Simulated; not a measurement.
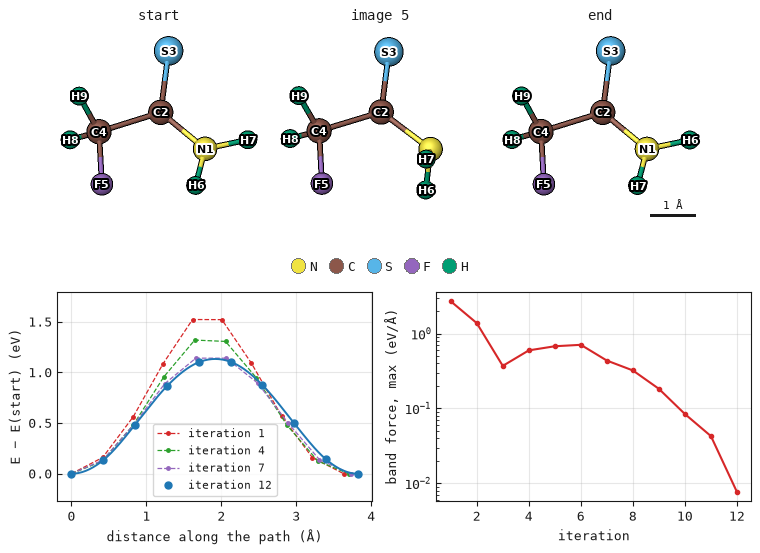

A nudged-elastic-band calculation for C2H4FNS. Images are numbered from 0 (start) to 9 (end). The plot follows the band through its iterations. A ball-and-stick model, seen at a tilt.

All numbers below come from RKS B3LYP-D4/6-31G*. Set-up: 8 movable images; no climbing image; force threshold 0.03 eV/Å; iteration limit 46; starting path by image-dependent pair potential.

Question: How did the profile develop, and is the result final?

Answer: The run is converged, with reservations. The band converged in 12 iterations. The largest component of the band force went from 2.7 to 0.0077 eV/Å. No image climbed, so unless symmetry puts the highest image on the saddle point, the true maximum along this path can be higher. The first iteration put the highest image at 1.52 eV. The two ends have the same energy, and the highest point, image 5, lies 1.11 eV above the start. Images 4 and 5 are nearly level, so the maximum lies between them.

The B3LYP-D4/6-31G* path search behind this (9 atoms in its input) took 5.3 min of wall time on one thread of Arm Neoverse V2. The command was `dft run input.yaml --threads 1 --pin off --max-ram 2048MiB --backend cpu --events-out ev --progress --plain --runs-dir out`. The host was shared with other jobs. The program was a development build.
